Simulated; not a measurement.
# C2S: a trial structure relaxed, part 2 of 3

The task: take a trial cell of C2S to zero force and stress.

DFT PBE, scalar-relativistic, plane waves, PAW. The steps go on from the part before.

### 3 A loose first relaxation

File input.yaml:

```yaml
crystal:
  lattice:
    - [0.0, 3.08377285, 3.08377285]
    - [3.08377285, 0.0, 3.08377285]
    - [3.08377285, 3.08377285, 0.0]
  atoms:
    - { symbol: C, position: [0.25, 0.25, 0.25] }
    - { symbol: C, position: [0.75, 0.75, 0.75] }
    - { symbol: S, position: [0.0, 0.0, 0.0] }
basis:
  ecutwfc: 420
kpoints:
  mp_grid: { grid: [6, 6, 6] }
hamiltonian:
  xc: pbe
scf:
  occupations: { method: gaussian, width: 0.1 }
  lower_state_search: "off"
output:
  forces: true
  stress: true
  eigenvalues: true
relax:
  adjacent_minimum: "off"
  f_tol: 0.04
  max_steps: 70
  cell: { stress_tol: 0.4 }
```

Launch:

```
$ dft run input.yaml --threads 1 --pin off --max-ram 2048MiB --backend cpu --events-out ev --progress --plain --runs-dir out
```

The log of the run:

```text
Warning: RAYON_NUM_THREADS=1 ignored (pool sized by the plan → 1); use --threads N
Engine: dft, aarch64-unknown-linux-gnu
Pseudopotentials: kind: paw
Pseudopotential: C, paw, valence charge 4, recommended cutoff 420 eV (normal), C.paw
Pseudopotential: S, paw, valence charge 6, recommended cutoff 420 eV (normal), S.paw
Functional definition: PBE
  parameter kappa = 0.804
  parameter beta = 0.06672455060314922
  exchange = pbe_x(kappa = kappa, mu = beta*pi^2/3)
  correlation = pbe_c(beta = beta)
Crystal: 3 atoms, lattice volume = 58.651 Å³
Basis set: ecut = 420 eV, 1139 PW (Γ), exchange–correlation on 60×60×60 points (8 copies of the dense FFT grid, shifted against one another)
Bands: 11, of which v1, the nominal top of the filled ones, is band 7 counted from 1 (6 counted from 0)
Symmetry: 48 space group operations
Space group: Fm-3m (ITA 225), of the structure as read, at distance tolerance 3.9e-5 Å
k-points: 16 of 216
Non-local potential: C, projectors of the file, l = 0: 2, l = 1: 2, l = 2: 1
Non-local potential: S, projectors of the file, l = 0: 2, l = 1: 2, l = 2: 2
PAW form: soft (Blöchl's): semilocal exchange-correlation on the pseudo side does not see the compensation charge
PAW one-centre angular grid: C, 110 points (default); XC on 64 Gauss nodes
PAW one-centre angular grid: S, 110 points (default); XC on 64 Gauss nodes
Initial density: superposition of atomic densities (neutral atoms: chi_scale 0, normalization atom), corrected by the library's trained network
Initial wavefunctions: pseudopotential atomic-orbital guess
Functional: x = pbe(κ = 0.804, μ = 0.2195149727645171), c = pbe(β = 0.06672455060314922)
SCF iter   1: F=—  HF=-1391.450666 eV  |F-HF|=—  |Δ(HF+E_count)|=         —  Δρ=2.76e-3  dr2=6.80e-3  ethr=1.77e-3  ⟨swp⟩=5.4  Hψ=1030  notcnv=0
preconditioner: auto → LDOS  [metal: Δε(μ)=0.103 eV  Ē_g=6.863 eV  σ=0.100 eV  W_gap=0.48  n_scr=14 (ndim 8)  ℏωp=18.1 eV  f_vac=0.039  D(μ)=4.08/eV (n_scr^D=58)  β→1.0]
SCF iter   2: F=—  HF=-1391.449980 eV  |F-HF|=—  |Δ(HF+E_count)|=   6.86e-4  Δρ=9.44e-4  dr2=9.81e-4  ethr=4.86e-5  ⟨swp⟩=2.1  Hψ=367  notcnv=0
SCF iter   3: F=—  HF=-1391.449831 eV  |F-HF|=—  |Δ(HF+E_count)|=   1.49e-4  Δρ=2.39e-4  dr2=5.15e-5  ethr=7.01e-6  ⟨swp⟩=2.3  Hψ=228  notcnv=0
SCF iter   4: F=—  HF=-1391.449819 eV  |F-HF|=—  |Δ(HF+E_count)|=   1.19e-5  Δρ=7.85e-5  dr2=6.19e-6  ethr=3.68e-7  ⟨swp⟩=2.8  Hψ=294  notcnv=0
SCF iter   5: F=—  HF=-1391.449819 eV  |F-HF|=—  |Δ(HF+E_count)|=   4.90e-7  Δρ=1.18e-5  dr2=1.01e-7  ethr=4.42e-8  ⟨swp⟩=2.8  Hψ=279  notcnv=0
SCF iter   6: F=-1391.449819 eV  HF=-1391.449819 eV  |F-HF|=1.00e-9  |Δ(HF+E_count)|=   6.04e-8  Δρ=1.36e-6  dr2=6.71e-10  ethr=7.14e-10  ⟨swp⟩=4.1  Hψ=579  notcnv=0
SCF 1 converged in 6 iterations: F = -1391.449819 eV  dr2 = 6.71e-10
relax step   1: F+E_penalty+E_count = -1391.44981922 eV  Δ(F+E_penalty+E_count) = +0.000e0 eV  max|allowed force component| = 2.776e-17 eV/Å  Δτ_max = 0.0000 Å  P = -17.989 GPa  Ω = 58.651 Å³  (6 SCF iters, dr2 threshold 1.00e-7 eV, accepted)
Crystal: 3 atoms, lattice volume = 50.485 Å³
Basis set: ecut = 420 eV, 965 PW (Γ), exchange–correlation on 60×60×60 points (8 copies of the dense FFT grid, shifted against one another)
Initial density: handed on by an earlier stage of this run
Initial wavefunctions: those handed on with the density
iter 1 solved again at ethr=1.17e-3 eV; its pass at ethr=3.10e-3 eV (dr2=1.64e-1 eV) is discarded
SCF iter   1: F=—  HF=-1392.434389 eV  |F-HF|=—  |Δ(HF+E_count)|=         —  Δρ=1.34e-2  dr2=1.64e-1  ethr=1.17e-3  ⟨swp⟩=1.1  Hψ=1370  notcnv=0
preconditioner: auto → LDOS  [metal: Δε(μ)=0.028 eV  Ē_g=7.420 eV  σ=0.100 eV  W_gap=0.16  n_scr=14 (ndim 8)  ℏωp=19.6 eV  f_vac=0.017  D(μ)=5.74/eV (n_scr^D=64)  β→1.0]
SCF iter   2: F=—  HF=-1392.406477 eV  |F-HF|=—  |Δ(HF+E_count)|=   2.79e-2  Δρ=4.88e-3  dr2=1.89e-2  ethr=1.17e-3  ⟨swp⟩=1.9  Hψ=202  notcnv=0
SCF iter   3: F=—  HF=-1392.404879 eV  |F-HF|=—  |Δ(HF+E_count)|=   1.60e-3  Δρ=1.64e-3  dr2=1.99e-3  ethr=1.35e-4  ⟨swp⟩=2.0  Hψ=243  notcnv=0
SCF iter   4: F=—  HF=-1392.404890 eV  |F-HF|=—  |Δ(HF+E_count)|=   1.06e-5  Δρ=1.76e-4  dr2=2.12e-5  ethr=1.42e-5  ⟨swp⟩=2.6  Hψ=269  notcnv=0
SCF iter   5: F=—  HF=-1392.404905 eV  |F-HF|=—  |Δ(HF+E_count)|=   1.49e-5  Δρ=4.32e-5  dr2=1.00e-6  ethr=1.51e-7  ⟨swp⟩=2.5  Hψ=284  notcnv=0
SCF iter   6: F=-1392.404906 eV  HF=-1392.404906 eV  |F-HF|=2.29e-8  |Δ(HF+E_count)|=   1.18e-6  Δρ=6.83e-6  dr2=3.81e-8  ethr=2.14e-9  ⟨swp⟩=5.1  Hψ=907  notcnv=0
SCF 2 converged in 6 iterations: F = -1392.404906 eV  dr2 = 3.81e-8
relax step   2: F+E_penalty+E_count = -1392.40490618 eV  Δ(F+E_penalty+E_count) = -9.551e-1 eV  max|allowed force component| = 5.397e-16 eV/Å  Δτ_max = 0.0000 Å  P = -19.252 GPa  Ω = 50.485 Å³  energy of the carried Pulay correction = +6.892e-3 eV  (6 SCF iters, dr2 threshold 3.00e-7 eV, accepted)
Crystal: 3 atoms, lattice volume = 43.114 Å³
Basis set: ecut = 420 eV, 869 PW (Γ), exchange–correlation on 60×60×60 points (8 copies of the dense FFT grid, shifted against one another)
iter 1 solved again at ethr=1.05e-3 eV; its pass at ethr=3.10e-3 eV (dr2=1.47e-1 eV) is discarded
SCF iter   1: F=—  HF=-1393.346454 eV  |F-HF|=—  |Δ(HF+E_count)|=         —  Δρ=1.48e-2  dr2=1.50e-1  ethr=1.05e-3  ⟨swp⟩=1.1  Hψ=1407  notcnv=0
preconditioner: auto → none  [insulator: Δε(μ)=0.155 eV  Ē_g=8.214 eV  σ=0.100 eV  W_gap=0.70  n_scr=14 (ndim 8)  ℏωp=21.2 eV  f_vac=0.006  D(μ)=1.79/eV (n_scr^D=14)  ε∞_Penn≈7.6]
SCF iter   2: F=—  HF=-1393.319861 eV  |F-HF|=—  |Δ(HF+E_count)|=   2.66e-2  Δρ=5.37e-3  dr2=1.92e-2  ethr=1.05e-3  ⟨swp⟩=2.2  Hψ=256  notcnv=0
SCF iter   3: F=—  HF=-1393.316427 eV  |F-HF|=—  |Δ(HF+E_count)|=   3.43e-3  Δρ=6.00e-4  dr2=9.90e-5  ethr=1.37e-4  ⟨swp⟩=2.4  Hψ=248  notcnv=0
SCF iter   4: F=—  HF=-1393.316487 eV  |F-HF|=—  |Δ(HF+E_count)|=   5.97e-5  Δρ=4.32e-5  dr2=8.67e-7  ethr=7.07e-7  ⟨swp⟩=2.6  Hψ=300  notcnv=0
iter 5 did not close the SCF: its close was put off for the readings that it lacked (scf_convergence_deferred on its scf_iter line)
SCF iter   5: F=-1393.316487 eV  HF=-1393.316487 eV  |F-HF|=1.28e-9  |Δ(HF+E_count)|=   8.74e-8  Δρ=5.55e-6  dr2=9.52e-9  ethr=6.19e-9  ⟨swp⟩=2.2  Hψ=264  notcnv=0
SCF iter   6: F=-1393.316487 eV  HF=-1393.316487 eV  |F-HF|=1.71e-10  |Δ(HF+E_count)|=   2.56e-9  Δρ=9.53e-7  dr2=1.90e-10  ethr=6.80e-11  ⟨swp⟩=1.6  Hψ=558  notcnv=0
SCF 3 converged in 6 iterations: F = -1393.316487 eV  dr2 = 1.90e-10
relax step   3: F+E_penalty+E_count = -1393.31648685 eV  Δ(F+E_penalty+E_count) = -9.116e-1 eV  max|allowed force component| = 2.344e-16 eV/Å  Δτ_max = 0.0000 Å  P = -19.470 GPa  Ω = 43.114 Å³  energy of the carried Pulay correction = +1.407e-2 eV  (6 SCF iters, dr2 threshold 3.00e-7 eV, accepted)
Crystal: 3 atoms, lattice volume = 36.338 Å³
Basis set: ecut = 420 eV, 725 PW (Γ), exchange–correlation on 60×60×60 points (8 copies of the dense FFT grid, shifted against one another)
iter 1 solved again at ethr=1.16e-3 eV; its pass at ethr=3.10e-3 eV (dr2=1.63e-1 eV) is discarded
SCF iter   1: F=—  HF=-1394.120162 eV  |F-HF|=—  |Δ(HF+E_count)|=         —  Δρ=1.78e-2  dr2=1.64e-1  ethr=1.16e-3  ⟨swp⟩=1.1  Hψ=1397  notcnv=0
preconditioner: auto → none  [metal: Δε(μ)=0.039 eV  Ē_g=9.196 eV  σ=0.100 eV  W_gap=0.22  n_scr=8 (ndim 8)  ℏωp=23.0 eV  f_vac=0.000  D(μ)=2.39/eV (n_scr^D=26)]
SCF iter   2: F=—  HF=-1394.086345 eV  |F-HF|=—  |Δ(HF+E_count)|=   3.38e-2  Δρ=6.35e-3  dr2=2.03e-2  ethr=1.16e-3  ⟨swp⟩=2.6  Hψ=306  notcnv=0
SCF iter   3: F=—  HF=-1394.082236 eV  |F-HF|=—  |Δ(HF+E_count)|=   4.11e-3  Δρ=7.75e-4  dr2=1.10e-4  ethr=1.45e-4  ⟨swp⟩=2.7  Hψ=265  notcnv=0
SCF iter   4: F=—  HF=-1394.082289 eV  |F-HF|=—  |Δ(HF+E_count)|=   5.32e-5  Δρ=5.14e-5  dr2=7.71e-7  ethr=7.87e-7  ⟨swp⟩=2.3  Hψ=303  notcnv=0
iter 5 did not close the SCF: its close was put off for the readings that it lacked (scf_convergence_deferred on its scf_iter line)
SCF iter   5: F=-1394.082289 eV  HF=-1394.082289 eV  |F-HF|=1.71e-8  |Δ(HF+E_count)|=   7.88e-8  Δρ=9.15e-6  dr2=1.14e-8  ethr=5.51e-9  ⟨swp⟩=2.4  Hψ=286  notcnv=0
SCF iter   6: F=-1394.082289 eV  HF=-1394.082289 eV  |F-HF|=8.96e-10  |Δ(HF+E_count)|=   1.89e-8  Δρ=1.73e-6  dr2=3.45e-10  ethr=8.16e-11  ⟨swp⟩=1.1  Hψ=545  notcnv=0
SCF 4 converged in 6 iterations: F = -1394.082289 eV  dr2 = 3.45e-10
relax step   4: F+E_penalty+E_count = -1394.08228920 eV  Δ(F+E_penalty+E_count) = -7.658e-1 eV  max|allowed force component| = 4.564e-16 eV/Å  Δτ_max = 0.0000 Å  P = -15.655 GPa  Ω = 36.338 Å³  energy of the carried Pulay correction = +2.164e-2 eV  (6 SCF iters, dr2 threshold 3.00e-7 eV, accepted)
Crystal: 3 atoms, lattice volume = 30.312 Å³
Basis set: ecut = 420 eV, 609 PW (Γ), exchange–correlation on 60×60×60 points (8 copies of the dense FFT grid, shifted against one another)
iter 1 solved again at ethr=9.56e-4 eV; its pass at ethr=3.10e-3 eV (dr2=1.34e-1 eV) is discarded
SCF iter   1: F=—  HF=-1394.538334 eV  |F-HF|=—  |Δ(HF+E_count)|=         —  Δρ=1.92e-2  dr2=1.34e-1  ethr=9.56e-4  ⟨swp⟩=1.0  Hψ=1417  notcnv=0
preconditioner: auto → none  [insulator: Δε(μ)=0.250 eV  Ē_g=10.425 eV  σ=0.100 eV  W_gap=0.65  n_scr=8 (ndim 8)  ℏωp=25.2 eV  f_vac=0.000  D(μ)=1.53/eV (n_scr^D=14)  ε∞_Penn≈6.9]
SCF iter   2: F=—  HF=-1394.508442 eV  |F-HF|=—  |Δ(HF+E_count)|=   2.99e-2  Δρ=6.09e-3  dr2=1.24e-2  ethr=9.55e-4  ⟨swp⟩=2.6  Hψ=309  notcnv=0
SCF iter   3: F=—  HF=-1394.506086 eV  |F-HF|=—  |Δ(HF+E_count)|=   2.36e-3  Δρ=9.17e-4  dr2=1.30e-4  ethr=8.87e-5  ⟨swp⟩=2.5  Hψ=258  notcnv=0
SCF iter   4: F=—  HF=-1394.506151 eV  |F-HF|=—  |Δ(HF+E_count)|=   6.52e-5  Δρ=8.52e-5  dr2=2.02e-6  ethr=9.30e-7  ⟨swp⟩=2.6  Hψ=308  notcnv=0
iter 5 did not close the SCF: its close was put off for the readings that it lacked (scf_convergence_deferred on its scf_iter line)
SCF iter   5: F=-1394.506151 eV  HF=-1394.506151 eV  |F-HF|=3.57e-9  |Δ(HF+E_count)|=   2.53e-7  Δρ=5.36e-6  dr2=5.24e-9  ethr=1.45e-8  ⟨swp⟩=2.6  Hψ=266  notcnv=0
SCF iter   6: F=-1394.506151 eV  HF=-1394.506151 eV  |F-HF|=1.25e-11  |Δ(HF+E_count)|=   4.50e-9  Δρ=3.00e-7  dr2=1.45e-11  ethr=3.74e-11  ⟨swp⟩=1.3  Hψ=537  notcnv=0
SCF 5 converged in 6 iterations: F = -1394.506151 eV  dr2 = 1.45e-11
relax step   5: F+E_penalty+E_count = -1394.50615105 eV  Δ(F+E_penalty+E_count) = -4.239e-1 eV  max|allowed force component| = 1.326e-16 eV/Å  Δτ_max = 0.0000 Å  P = -4.354 GPa  Ω = 30.312 Å³  energy of the carried Pulay correction = +2.933e-2 eV  (6 SCF iters, dr2 threshold 3.00e-7 eV, accepted)
Crystal: 3 atoms, lattice volume = 28.730 Å³
Basis set: ecut = 420 eV, 537 PW (Γ), exchange–correlation on 60×60×60 points (8 copies of the dense FFT grid, shifted against one another)
iter 1 solved again at ethr=1.10e-4 eV; its pass at ethr=3.10e-3 eV (dr2=1.54e-2 eV) is discarded
SCF iter   1: F=—  HF=-1394.532360 eV  |F-HF|=—  |Δ(HF+E_count)|=         —  Δρ=6.97e-3  dr2=1.60e-2  ethr=1.10e-4  ⟨swp⟩=1.0  Hψ=1359  notcnv=0
preconditioner: auto → none  [insulator: Δε(μ)=0.150 eV  Ē_g=10.883 eV  σ=0.100 eV  W_gap=0.71  n_scr=8 (ndim 8)  ℏωp=25.9 eV  f_vac=0.000  D(μ)=0.82/eV (n_scr^D=8)  ε∞_Penn≈6.7]
SCF iter   2: F=—  HF=-1394.528605 eV  |F-HF|=—  |Δ(HF+E_count)|=   3.76e-3  Δρ=2.13e-3  dr2=1.37e-3  ethr=1.10e-4  ⟨swp⟩=2.4  Hψ=269  notcnv=0
SCF iter   3: F=—  HF=-1394.528351 eV  |F-HF|=—  |Δ(HF+E_count)|=   2.53e-4  Δρ=3.05e-4  dr2=1.23e-5  ethr=9.76e-6  ⟨swp⟩=2.7  Hψ=271  notcnv=0
SCF iter   4: F=—  HF=-1394.528359 eV  |F-HF|=—  |Δ(HF+E_count)|=   7.64e-6  Δρ=1.52e-5  dr2=2.38e-8  ethr=8.77e-8  ⟨swp⟩=2.1  Hψ=258  notcnv=0
iter 5 did not close the SCF: its close was put off for the readings that it lacked (scf_convergence_deferred on its scf_iter line)
SCF iter   5: F=-1394.528359 eV  HF=-1394.528359 eV  |F-HF|=4.65e-10  |Δ(HF+E_count)|=   4.18e-8  Δρ=2.00e-6  dr2=3.51e-10  ethr=1.70e-10  ⟨swp⟩=2.3  Hψ=296  notcnv=0
SCF iter   6: F=-1394.528359 eV  HF=-1394.528359 eV  |F-HF|=1.82e-12  |Δ(HF+E_count)|=  5.51e-10  Δρ=1.56e-7  dr2=5.92e-12  ethr=2.51e-12  ⟨swp⟩=1.0  Hψ=523  notcnv=0
SCF 6 converged in 6 iterations: F = -1394.528359 eV  dr2 = 5.92e-12
relax step   6: F+E_penalty+E_count = -1394.52835918 eV  Δ(F+E_penalty+E_count) = -2.221e-2 eV  max|allowed force component| = 1.573e-16 eV/Å  Δτ_max = 0.0000 Å  P = +0.335 GPa  Ω = 28.730 Å³  energy of the carried Pulay correction = +3.151e-2 eV  (6 SCF iters, dr2 threshold 3.00e-7 eV, accepted)
Basis set: ecut = 420 eV, 537 PW (Γ), exchange–correlation on 48×48×48 points (8 copies of the dense FFT grid, shifted against one another)
Initial wavefunctions: pseudopotential atomic-orbital guess (no wavefunctions were taken with the density)
iter 1 solved again at ethr=6.82e-8 eV; its pass at ethr=3.10e-3 eV (dr2=9.55e-6 eV) is discarded
SCF iter   1: F=—  HF=-1394.523416 eV  |F-HF|=—  |Δ(HF+E_count)|=         —  Δρ=4.34e-4  dr2=6.91e-6  ethr=6.82e-8  ⟨swp⟩=3.0  Hψ=1726  notcnv=0
preconditioner: auto → none  [insulator: Δε(μ)=0.113 eV  Ē_g=10.898 eV  σ=0.100 eV  W_gap=0.57  n_scr=8 (ndim 8)  ℏωp=25.9 eV  f_vac=0.000  D(μ)=0.91/eV (n_scr^D=8)  ε∞_Penn≈6.7]
SCF iter   2: F=—  HF=-1394.523435 eV  |F-HF|=—  |Δ(HF+E_count)|=   1.92e-5  Δρ=2.16e-4  dr2=1.33e-6  ethr=4.94e-8  ⟨swp⟩=2.2  Hψ=287  notcnv=0
SCF iter   3: F=—  HF=-1394.523448 eV  |F-HF|=—  |Δ(HF+E_count)|=   1.24e-5  Δρ=2.40e-5  dr2=1.80e-8  ethr=9.50e-9  ⟨swp⟩=2.0  Hψ=291  notcnv=0
iter 4 did not close the SCF: its close was put off for the readings that it lacked (scf_convergence_deferred on its scf_iter line)
SCF iter   4: F=-1394.523448 eV  HF=-1394.523448 eV  |F-HF|=5.91e-11  |Δ(HF+E_count)|=   1.35e-7  Δρ=9.33e-7  dr2=8.75e-11  ethr=1.29e-10  ⟨swp⟩=2.0  Hψ=293  notcnv=0
iter 5 did not close the SCF: its close was put off for the readings that it lacked (scf_convergence_deferred on its scf_iter line)
SCF iter   5: F=-1394.523448 eV  HF=-1394.523448 eV  |F-HF|=3.87e-12  |Δ(HF+E_count)|=  1.08e-10  Δρ=1.58e-7  dr2=1.44e-12  ethr=1.00e-12  ⟨swp⟩=2.8  Hψ=281  notcnv=0
SCF iter   6: F=-1394.523448 eV  HF=-1394.523448 eV  |F-HF|=0.00e0  |Δ(HF+E_count)|=  4.32e-12  Δρ=6.63e-9  dr2=1.09e-14  ethr=1.00e-12  ⟨swp⟩=1.2  Hψ=442  notcnv=0
SCF 7 converged in 6 iterations: F = -1394.523448 eV  dr2 = 1.09e-14
relax step   7: F+E_penalty+E_count = -1394.52344803 eV  Δ(F+E_penalty+E_count) = +4.911e-3 eV  max|allowed force component| = 1.480e-16 eV/Å  Δτ_max = 0.0000 Å  P = +0.129 GPa  Ω = 28.730 Å³  stress off target by 1.29e-1 GPa  SCF on the basis re-selected at this cell (its energy is not comparable with the rows above)  (6 SCF iters)
basis re-selected at this cell: Δ(F+E_penalty+E_count) = +4.911e-3 eV, ΔP = -0.206 GPa vs the last step (what re-selecting the basis moved, of the pressure what is left beyond the Pulay correction that the steps carried, after the strain that the cell walked since its last selection, with what the two solves' SCF thresholds leave and, on support functions, any second-order correction that the steps lacked; it is no measure of the basis error at this ecutwfc). The dense FFT grid was sized anew with the basis: this SCF ran on 24×24×24 points, the steps before it on 30×30×30, so part of this shift can come from that change (see relax.cell in the input reference). This SCF's stress stands 1.29e-1 GPa from its target on what of the cell is left free (relax.cell.stress_tol is 4.00e-1 GPa) and its largest allowed force component is 1.48e-16 eV/Å (relax.f_tol is 4.00e-2 eV/Å): within both
SCF converged after 6 iterations
Free energy (F): -1394.523448 eV
Harris-Foulkes:  -1394.523448 eV  (|F-HF|=0.00e0)
Internal energy: -1394.518923 eV  (E = F + TS)
E sigma→0 (E₀):  -1394.521186 eV
Entropy (-TS):   -0.004525 eV (-1.508 meV/atom)
Fermi energy:    11.129626 eV
--- Per-component energies (eV) ---
  E_band       = 43.992401
  E_kinetic    = 269.479227
  E_local      = -179.369972  (includes V_loc(G=0)·N_el)
  E_nonlocal   = 85.914078
  E_hartree    = 42.857539
  E_xc         = -190.623864
  E_vxc        = -203.372978  (∫ρ·V_xc dr)
  E_paw        = -795.430368  (= ΣΔE_a)
  E_vpaw       = -14.373038  (= ΣTr[D̂ρ^β])
  E_aug_tail   = 0.000006  (compensation charges beyond the density's cutoff)
  E_ewald      = -627.345570
  E_smearing   = -0.004525  (= −TS)
  E_closure    = -0.000000  (closes the sum)
  Σ components = -1394.523448   (vs F -1394.523448, Δ=0.00e0)
--- Forces (eV/Å), atoms counted from 1 ---
  atom   1  C     -0.00000000    -0.00000000    -0.00000000
  atom   2  C      0.00000000     0.00000000     0.00000000
  atom   3  S      0.00000000    -0.00000000     0.00000000
  max |Σ_I F_I| component: 1.85e-17 eV/Å
--- Stress (GPa, compression-positive) ---
        0.128645       0.000000      -0.000000
       -0.000000       0.128645      -0.000000
       -0.000000      -0.000000       0.128645
  P = ⅓ Tr σ = 0.1286 GPa (1.286 kbar)
--- Band table (eV; the first three rows and the last of 16) ---
  k-point 0: bands = ["-8.7305", "5.4274", "6.7670", "6.7670", "6.7670", "7.2389", "7.2389", "7.2389", "7.5099", "14.4634", "14.4634"]
  k-point 1: bands = ["-8.3198", "2.5974", "5.0434", "5.7571", "5.7571", "8.2550", "8.2550", "8.3839", "11.1822", "14.2479", "14.2479"]
  k-point 2: bands = ["-7.1740", "-0.9113", "4.2654", "4.9973", "4.9973", "8.6258", "8.6258", "9.5436", "13.4687", "15.1216", "15.1216"]
  k-point 15: bands = ["-4.6819", "-2.2726", "-0.6054", "1.9465", "5.8317", "10.0471", "10.1749", "13.3336", "14.5139", "14.7518", "16.7726"]
--- Relaxed structure (6 steps of the walk, 6 accepted, 1 SCFs on fresh bases) ---
  F+E_penalty+E_count = -1394.52344803 eV   max|allowed force component| = 1.480e-16 eV/Å   (the final SCF, on the basis selected at the relaxed cell)
  cell:  # Å, volume = 28.7302 Å³
    - [-9.463798058023723e-34, 2.4309137766727207, 2.430913776672721]
    - [2.4309137766727207, -1.2860300661100083e-33, 2.430913776672721]
    - [2.4309137766727207, 2.4309137766727207, -8.279979553455355e-35]
  atoms:
    - { symbol: C, position: [0.24999999999999997, 0.24999999999999997, 0.25] }
    - { symbol: C, position: [0.75, 0.75, 0.7500000000000004] }
    - { symbol: S, position: [-1.60688140592013e-34, 1.6697688023731462e-35, 3.8816703327895146e-35] }
```

Wall time 5.1 s (1 thread of Arm Neoverse V2, shared host); peak memory 0.29 GiB.

Relaxation path:

```
step  E - E(step 1) (eV/cell)  largest force component (eV/Å)  pressure (GPa)  volume (Å³)
   1                   0.0000                          0.0000          -17.99        58.65
   2                  -0.9551                          0.0000          -19.25        50.48
   3                  -1.8667                          0.0000          -19.47        43.11
   4                  -2.6325                          0.0000          -15.66        36.34
   5                  -3.0563                          0.0000           -4.35        30.31
   6                  -3.0785                          0.0000            0.33        28.73
   7                  -3.0736                          0.0000            0.13        28.73
```

Step 1 is the start. Step 7 repeats the geometry before it on a plane-wave basis chosen anew for that cell, so its energy need not be comparable with the rows above.

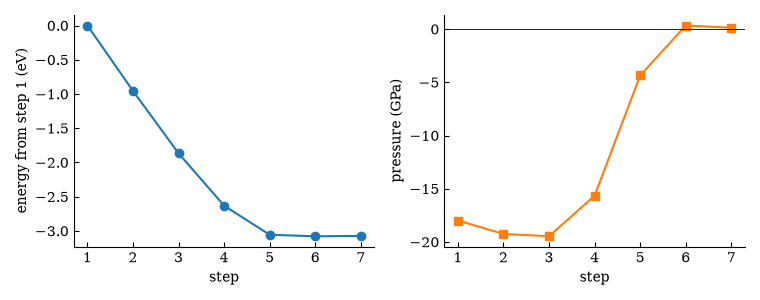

Energy and pressure along the relaxation.

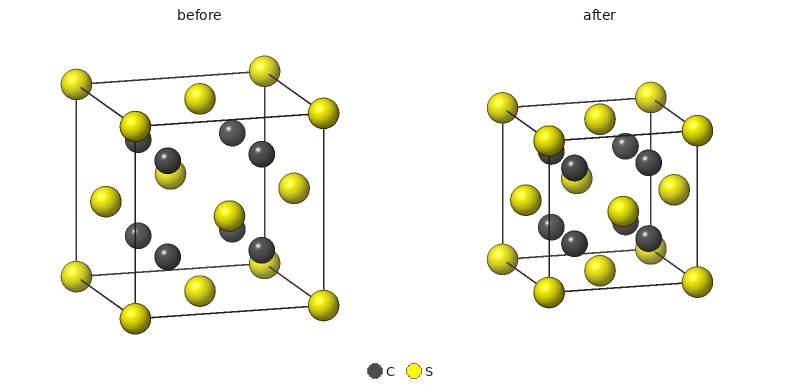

Before and after, at one scale.

Lengths and angles in the start's conventional setting:

|  | before | after | change |
| --- | --- | --- | --- |
| a (Å) | 6.168 | 4.862 | -21.2 % |
| b (Å) | 6.168 | 4.862 | -21.2 % |
| c (Å) | 6.168 | 4.862 | -21.2 % |
| volume (Å³/atom) | 19.55 | 9.58 | -51.0 % |
| shortest distance (Å) | 2.671 | 2.105 | -21.2 % |
| space group (0.01 Å) | Fm-3m | Fm-3m | same |

Forces and stress were held to the start's 48 operations: a distortion of lower symmetry was not tested.

(Part 2 of 3 ends here.)
